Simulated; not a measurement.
# C6CrO6, C5CrO5, C4CrO4 and more: relaxing the atoms, part 4 of 4

Aim: for C6CrO6, C5CrO5, C4CrO4 and more, 14 runs in a chain (relaxing the atoms).

DFT PBE0, Gaussian basis def2-TZVP, and further levels as typed in the inputs. Earlier steps stand in the parts before.

## Step 11: Relaxing the atoms: C2CrO2

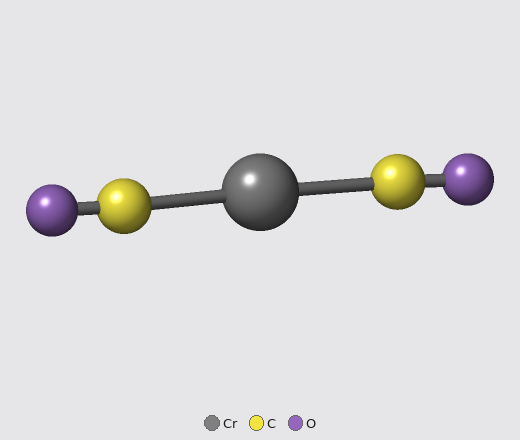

The structure of this step (chromium grey, carbon yellow, oxygen purple).

Input file input.yaml:

```yaml
relax:
  f_tol: 0.001
  max_steps: 200
crystal:
  periodic: [false, false, false]
  atoms:
    - { symbol: Cr, position_ang: [0.032487, -0.012235, -0.010563] }
    - { symbol: C, position_ang: [-0.021459, 0.017308, 2.153969] }
    - { symbol: C, position_ang: [0.034896, -0.015224, -2.193619] }
    - { symbol: O, position_ang: [-0.004987, 0.029242, 3.288797] }
    - { symbol: O, position_ang: [-0.006448, -0.007681, -3.307325] }
magnetization:
  spin_polarized: true
  initial_magnetization: 5
total_charge: 1
basis:
  gaussian: { orbitals: def2-TZVP }
hamiltonian:
  xc: pbe0
scf:
  lower_state_search: light
```

Started as:

```console
dft run input.yaml --threads 16 --pin off --max-ram 49152MiB --backend cpu --events-out ev --progress --plain --runs-dir out
```

What it wrote, shortened:

```text
Warning: RAYON_NUM_THREADS=16 ignored (pool sized by the plan → 16); use --threads N
[...]
Functional definition: PBE0
[...]
1151 factors; their error is unknown
[...]
mean field -34572.47673044 eV, -1270.5150857775 hartree, gradient 7.6e-5 eV, S^2 8.756607; 0 other end points of the search recorded, 0 dependent functions left out
[...]
reference -34572.47676762 eV, -1270.5150871437 hartree; 28, 23 occupied and 141, 146 virtual orbitals, 1151 factors
[...]
Atom 0 at     0.006890     0.002287    -0.013746 Å, force     0.000038    -0.000024    -0.000027 eV/Å
Atom 1 at    -0.001275     0.015575     2.141665 Å, force    -0.000056     0.000032     0.000265 eV/Å
Atom 2 at     0.015089    -0.011023    -2.169162 Å, force    -0.000033     0.000024    -0.000349 eV/Å
Atom 3 at    -0.005529     0.022463     3.256458 Å, force     0.000033    -0.000019    -0.000268 eV/Å
Atom 4 at     0.019313    -0.017893    -3.283956 Å, force     0.000017    -0.000012     0.000380 eV/Å
Dipole moment:    -0.000002     0.000001    -0.000001 e Å
```

Wall time 12 s (16 threads of Intel Xeon Platinum 8259CL at 2.50GHz (Skylake/Cascade Lake), shared host); peak memory 0.54 GiB.

Step by step:

```csv
step,energy from step 1 (eV),largest force component (eV/Å)
1,0.0000,2.5155
2,-0.0293,0.0862
3,-0.0301,0.0295
4,-0.0304,0.0011
5,-0.0304,0.0004
6,-0.0304,0.0004
```

Step 1 is the start.

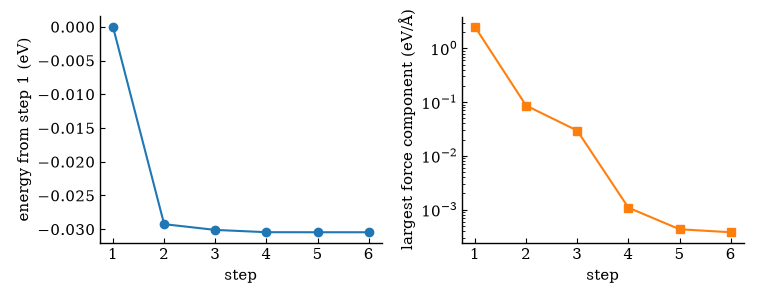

Energy and largest force along the relaxation.

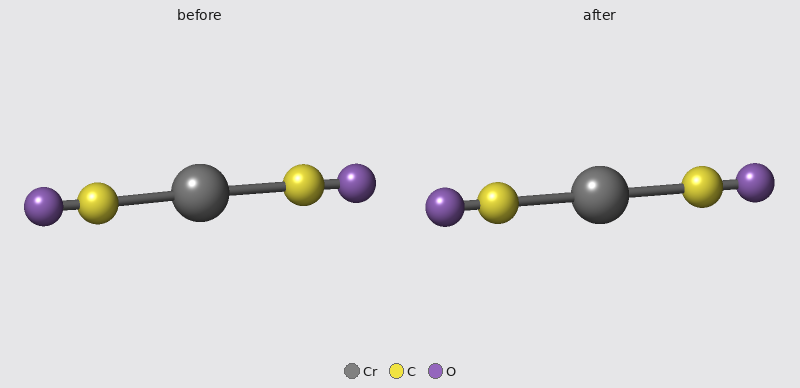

Before and after, at one scale.

Before: Bond lengths: Cr1–C2 2.165 Å, Cr1–C3 2.183 Å, C2–O4 1.135 Å, C3–O5 1.114 Å. Angles: Cr1–C2–O4 177.7°, C2–Cr1–C3 178.5°, Cr1–C3–O5 177.8°.

After: Bond lengths: Cr1–C2 2.155 Å, Cr1–C3 2.155 Å, C2–O4 1.115 Å, C3–O5 1.115 Å. Angles: Cr1–C2–O4 180.0°, C2–Cr1–C3 180.0°, Cr1–C3–O5 180.0°.

## Step 12: Relaxing the atoms

Input file input.yaml:

```yaml
relax:
  f_tol: 0.001
  max_steps: 200
crystal:
  periodic: [false, false, false]
  atoms:
    - { symbol: Cr, position_ang: [0.032487, -0.012235, -0.010563] }
    - { symbol: C, position_ang: [-0.021459, 0.017308, 1.953969] }
    - { symbol: C, position_ang: [1.996058, -0.015224, 0.398613] }
    - { symbol: O, position_ang: [-0.004987, 0.029242, 3.088797] }
    - { symbol: O, position_ang: [3.062769, -0.007681, 0.636519] }
magnetization:
  spin_polarized: true
  initial_magnetization: 3
total_charge: 1
basis:
  gaussian: { orbitals: def2-TZVP }
hamiltonian:
  xc: pbe0
scf:
  lower_state_search: light
```

Started as:

```console
dft run input.yaml --threads 16 --pin off --max-ram 49152MiB --backend cpu --events-out ev --progress --plain --runs-dir out
```

What it wrote, shortened:

```text
Warning: RAYON_NUM_THREADS=16 ignored (pool sized by the plan → 16); use --threads N
[...]
[... 1 set-up line as earlier in the session ...]
[...]
1151 factors; their error is unknown
[...]
mean field -34570.98180243 eV, -1270.4601481863 hartree, gradient 2.0e-5 eV, S^2 3.930199; 6 other end points of the search recorded, 0 dependent functions left out
[...]
reference -34570.98183243 eV, -1270.4601492888 hartree; 27, 24 occupied and 142, 145 virtual orbitals, 1151 factors
[...]
Atom 0 at     0.129475    -0.011506     0.098207 Å, force     0.000177    -0.000013     0.000182 eV/Å
Atom 1 at    -0.106850     0.016336     2.040753 Å, force    -0.000049    -0.000039    -0.000613 eV/Å
Atom 2 at     2.074736    -0.012686     0.312877 Å, force    -0.000664     0.000069    -0.000202 eV/Å
Atom 3 at    -0.223087     0.032314     3.159604 Å, force     0.000037     0.000026     0.000478 eV/Å
Atom 4 at     3.190594    -0.013048     0.455893 Å, force     0.000499    -0.000043     0.000155 eV/Å
Dipole moment:    -0.639473    -0.009981    -0.807224 e Å
```

It took 33 s on 16 threads of Intel Xeon Platinum 8259CL at 2.50GHz (Skylake/Cascade Lake), shared host; peak memory 0.8 GiB.

Relaxation path:

```csv
step,energy from step 1 (eV),largest force component (eV/Å)
1,0.0000,4.4815
2,-0.1679,0.4484
3,-0.1766,0.1693
4,-0.1804,0.0544
5,-0.1808,0.0329
6,-0.1810,0.0185
7,-0.1810,0.0007
```

Step 1 is the start.

Before: Bond lengths: Cr1–C2 1.965 Å, Cr1–C3 2.006 Å, C2–O4 1.135 Å, C3–O5 1.093 Å. Angles: Cr1–C2–O4 177.6°, C2–Cr1–C3 79.8°, Cr1–C3–O5 179.1°.

After: Bond lengths: Cr1–C2 1.957 Å, Cr1–C3 1.957 Å, C2–O4 1.125 Å, C3–O5 1.125 Å. Angles: Cr1–C2–O4 179.0°, C2–Cr1–C3 90.6°, Cr1–C3–O5 179.0°.

## Step 13: Relaxing the atoms: CCrO

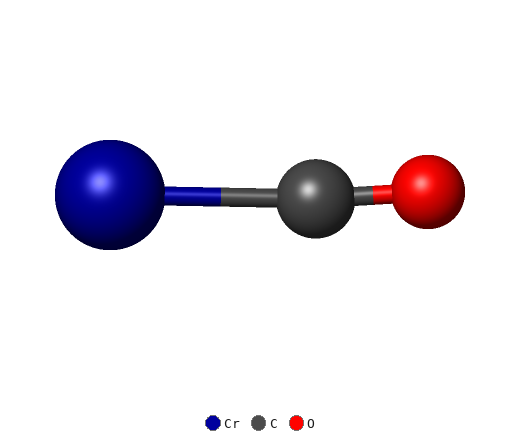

The structure of this step (chromium blue, carbon dark grey, oxygen red).

Input file input.yaml:

```yaml
relax:
  f_tol: 0.001
  max_steps: 200
crystal:
  periodic: [false, false, false]
  atoms:
    - { symbol: Cr, position_ang: [0.032487, -0.012235, -0.010563] }
    - { symbol: C, position_ang: [-0.021459, 0.017308, 2.153969] }
    - { symbol: O, position_ang: [0.034896, -0.015224, 3.336381] }
magnetization:
  spin_polarized: true
  initial_magnetization: 5
total_charge: 1
basis:
  gaussian: { orbitals: def2-TZVP }
hamiltonian:
  xc: pbe0
scf:
  lower_state_search: light
```

Started as:

```console
dft run input.yaml --threads 16 --pin off --max-ram 49152MiB --backend cpu --events-out ev --progress --plain --runs-dir out
```

What it wrote, shortened:

```text
Warning: RAYON_NUM_THREADS=16 ignored (pool sized by the plan → 16); use --threads N
[...]
[... 1 set-up line as earlier in the session ...]
[...]
820 factors; their error is unknown
[...]
mean field -31489.90256263 eV, -1157.2325745540 hartree, gradient 3.2e-5 eV, S^2 8.754791; 0 other end points of the search recorded, 0 dependent functions left out
[...]
reference -31489.90259268 eV, -1157.2325756584 hartree; 21, 16 occupied and 86, 91 virtual orbitals, 820 factors
[...]
reference -31490.18384178 eV, -1157.2429113720 hartree; 21, 16 occupied and 86, 91 virtual orbitals, 820 factors
Total energy: -31490.18384178 eV, -1157.2429113720 hartree
Atom 0 at     0.020528    -0.005478     0.040290 Å, force     0.000000    -0.000000    -0.000000 eV/Å
Atom 1 at     0.014328    -0.002991     2.162001 Å, force    -0.000002     0.000000     0.000002 eV/Å
Atom 2 at     0.011067    -0.001682     3.277495 Å, force     0.000002    -0.000000    -0.000002 eV/Å
Dipole moment:     0.002364    -0.000948    -0.808757 e Å
```

Run time: 6.6 s. Hardware: 16 threads of Intel Xeon Platinum 8259CL at 2.50GHz (Skylake/Cascade Lake), shared host; peak memory 0.28 GiB.

The steps of the relaxation:

```
step  energy from step 1 (eV)  largest force component (eV/Å)
   1                   0.0000                          7.2551
   2                  -0.2790                          0.2394
   3                  -0.2805                          0.0833
   4                  -0.2812                          0.0130
   5                  -0.2812                          0.0038
   6                  -0.2812                          0.0000
```

Step 1 is the start.

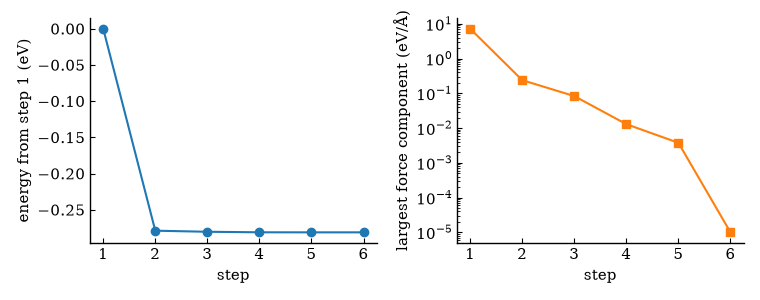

Energy and largest force along the relaxation.

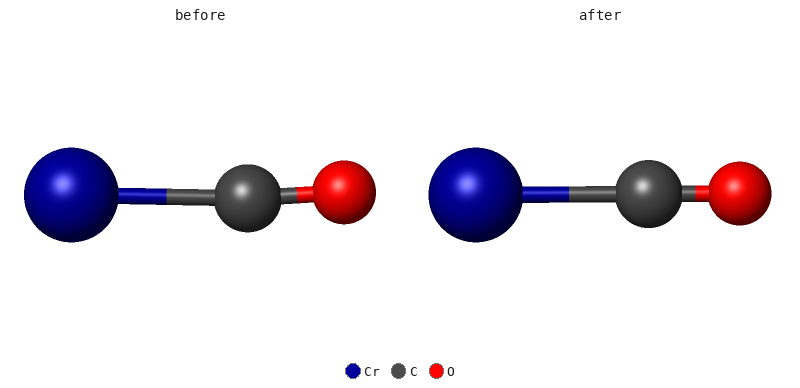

Before and after, at one scale.

Before: Bond lengths: Cr1–C2 2.165 Å, C2–O3 1.184 Å. Angles: Cr1–C2–O3 175.2°.

After: Bond lengths: Cr1–C2 2.122 Å, C2–O3 1.115 Å. Angles: Cr1–C2–O3 180.0°.

## Step 14: Relaxing the atoms

Input file input.yaml:

```yaml
relax:
  f_tol: 0.001
  max_steps: 200
crystal:
  periodic: [false, false, false]
  atoms:
    - { symbol: Cr, position_ang: [0.032487, -0.012235, -0.010563] }
    - { symbol: C, position_ang: [-0.021459, 0.017308, 1.953969] }
    - { symbol: O, position_ang: [0.034896, -0.015224, 3.136381] }
magnetization:
  spin_polarized: true
  initial_magnetization: 3
total_charge: 1
basis:
  gaussian: { orbitals: def2-TZVP }
hamiltonian:
  xc: pbe0
scf:
  lower_state_search: light
```

Started as:

```console
dft run input.yaml --threads 16 --pin off --max-ram 49152MiB --backend cpu --events-out ev --progress --plain --runs-dir out
```

What it wrote, shortened:

```text
Warning: RAYON_NUM_THREADS=16 ignored (pool sized by the plan → 16); use --threads N
[...]
[... 1 set-up line as earlier in the session ...]
[...]
820 factors; their error is unknown
[...]
mean field -31488.26257187 eV, -1157.1723060054 hartree, gradient 1.4e-10 eV, S^2 4.595276; 10 other end points of the search recorded, 0 dependent functions left out
[...]
reference -31488.26259943 eV, -1157.1723070181 hartree; 20, 17 occupied and 87, 90 virtual orbitals, 820 factors
[...]
reference -31488.49567024 eV, -1157.1808722124 hartree; 20, 17 occupied and 87, 90 virtual orbitals, 820 factors
Total energy: -31488.49567024 eV, -1157.1808722124 hartree
Atom 0 at     0.022588    -0.006616    -0.033760 Å, force     0.000003    -0.000002     0.000015 eV/Å
Atom 1 at     0.008590     0.000265     1.996801 Å, force    -0.000007     0.000004     0.000090 eV/Å
Atom 2 at     0.014746    -0.003800     3.116746 Å, force     0.000004    -0.000002    -0.000104 eV/Å
Dipole moment:     0.021461    -0.011677    -0.929243 e Å
```

Run time: 98 s. Hardware: 16 threads of Intel Xeon Platinum 8259CL at 2.50GHz (Skylake/Cascade Lake), shared host; peak memory 0.41 GiB.

The steps of the relaxation:

| step | E - E(step 1) (eV) | largest force component (eV/Å) |
| --- | --- | --- |
| 1 | 0.0000 | 6.6414 |
| 2 | -0.2190 | 0.9527 |
| 3 | -0.2295 | 0.1894 |
| 4 | -0.2325 | 0.0465 |
| 5 | -0.2330 | 0.0219 |
| 6 | -0.2331 | 0.0026 |
| 7 | -0.2331 | 0.0001 |

Step 1 is the start.

Before: Bond lengths: Cr1–C2 1.965 Å, C2–O3 1.184 Å. Angles: Cr1–C2–O3 175.1°.

After: Bond lengths: Cr1–C2 2.031 Å, C2–O3 1.120 Å. Angles: Cr1–C2–O3 179.2°.

## Step 15: Relaxing the atoms: CO, PBE0, Gaussian basis def2-TZVP, charge +0

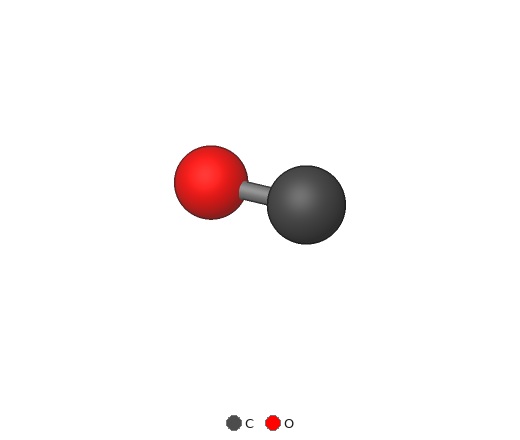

The structure of this step (carbon dark grey, oxygen red).

Input file input.yaml:

```yaml
relax:
  f_tol: 0.001
  max_steps: 200
crystal:
  periodic: [false, false, false]
  atoms:
    - { symbol: C, position_ang: [0.0, 0.0, 0.0] }
    - { symbol: O, position_ang: [0.0, 0.0, 1.128] }
basis:
  gaussian: { orbitals: def2-TZVP }
hamiltonian:
  xc: pbe0
scf:
  lower_state_search: light
```

Started as:

```console
dft run input.yaml --threads 16 --pin off --max-ram 49152MiB --backend cpu --events-out ev --progress --plain --runs-dir out
```

What it wrote, shortened:

```text
Warning: RAYON_NUM_THREADS=16 ignored (pool sized by the plan → 16); use --threads N
[...]
[... 1 set-up line as earlier in the session ...]
[...]
331 factors; their error is unknown
[...]
mean field -3081.17051278 eV, -113.2309278524 hartree, gradient 2.4e-5 eV, S^2 0.000000; 0 other end points of the search recorded, 0 dependent functions left out
[...]
reference -3081.17052874 eV, -113.2309284389 hartree; 7, 7 occupied and 55, 55 virtual orbitals, 331 factors
[...]
reference -3081.17186061 eV, -113.2309773842 hartree; 7, 7 occupied and 55, 55 virtual orbitals, 331 factors
Total energy: -3081.17186061 eV, -113.2309773842 hartree
Atom 0 at     0.000000    -0.000000     0.002306 Å, force     0.000000    -0.000000     0.000076 eV/Å
Atom 1 at    -0.000000     0.000000     1.125694 Å, force    -0.000000     0.000000    -0.000076 eV/Å
Dipole moment:    -0.000000     0.000000     0.026595 e Å
```

Wall time 0.59 s (16 threads of Intel Xeon Platinum 8259CL at 2.50GHz (Skylake/Cascade Lake), shared host); peak memory 0.13 GiB.

The steps of the relaxation:

| step | energy from step 1 (eV) | largest force component (eV/Å) |
| --- | --- | --- |
| 1 | 0.0000 | 0.5743 |
| 2 | -0.0013 | 0.0070 |
| 3 | -0.0013 | 0.0001 |

Step 1 is the start.

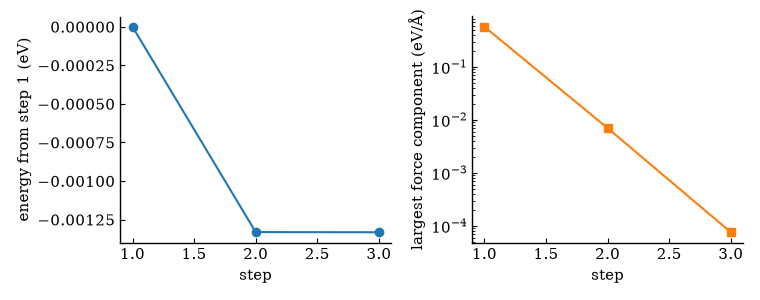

Energy and largest force along the relaxation.

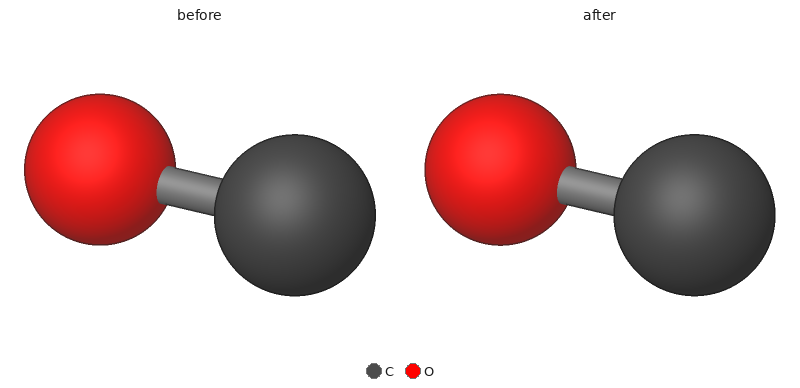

Before and after, at one scale. The change is too small to see at this scale.

Before: Bond lengths: C1–O2 1.128 Å.

After: Bond lengths: C1–O2 1.123 Å.

## Step 16: Summary of results

The summary covers parts 1 to 4.

```
step  system                                        level  energy above the lowest (eV)  charge  2S+1 typed  ⟨S²⟩  dipole (D)  bond (Å)     time
   2  C6CrO6               PBE0, Gaussian basis def2-TZVP                           n/a       0           1  0.00        0.00       n/a     44 s
   3  C6CrO6  unrestricted PBE0, Gaussian basis def2-TZVP                           n/a       1           2  0.77         n/a       n/a  7.9 min
   4  C5CrO5  unrestricted PBE0, Gaussian basis def2-TZVP                         0.012       1           2  0.77         n/a       n/a  9.7 min
   5  C5CrO5  unrestricted PBE0, Gaussian basis def2-TZVP                         0.000       1           4  3.84         n/a       n/a  1.9 min
   6  C4CrO4  unrestricted PBE0, Gaussian basis def2-TZVP                         0.764       1           2  1.64         n/a       n/a  5.9 min
   7  C4CrO4  unrestricted PBE0, Gaussian basis def2-TZVP                         0.000       1           4  3.86         n/a       n/a     30 s
   8  C4CrO4  unrestricted PBE0, Gaussian basis def2-TZVP                         0.003       1           6  8.76         n/a       n/a     30 s
   9  C3CrO3  unrestricted PBE0, Gaussian basis def2-TZVP                         0.707       1           4  3.85         n/a       n/a     28 s
  10  C3CrO3  unrestricted PBE0, Gaussian basis def2-TZVP                         0.000       1           6  8.76         n/a       n/a     20 s
  11  C2CrO2  unrestricted PBE0, Gaussian basis def2-TZVP                         0.000       1           6  8.76         n/a       n/a     12 s
  12  C2CrO2  unrestricted PBE0, Gaussian basis def2-TZVP                         1.344       1           4  3.89         n/a       n/a     33 s
  13    CCrO  unrestricted PBE0, Gaussian basis def2-TZVP                         0.000       1           6  8.75         n/a       n/a    6.6 s
  14    CCrO  unrestricted PBE0, Gaussian basis def2-TZVP                         1.688       1           4  4.66         n/a       n/a     98 s
  15      CO               PBE0, Gaussian basis def2-TZVP                           n/a       0           1  0.00        0.13     1.123   0.59 s
```

Energies compare only among runs of one formula, size, charge, level and basis; each such set counts from its lowest member.

What this shows: In steps 6, 14 ⟨S²⟩ lies far over S(S+1): such a determinant mixes spin states (near 1 for a typed singlet, half singlet and half triplet), so its energy isn't that of the typed multiplicity.
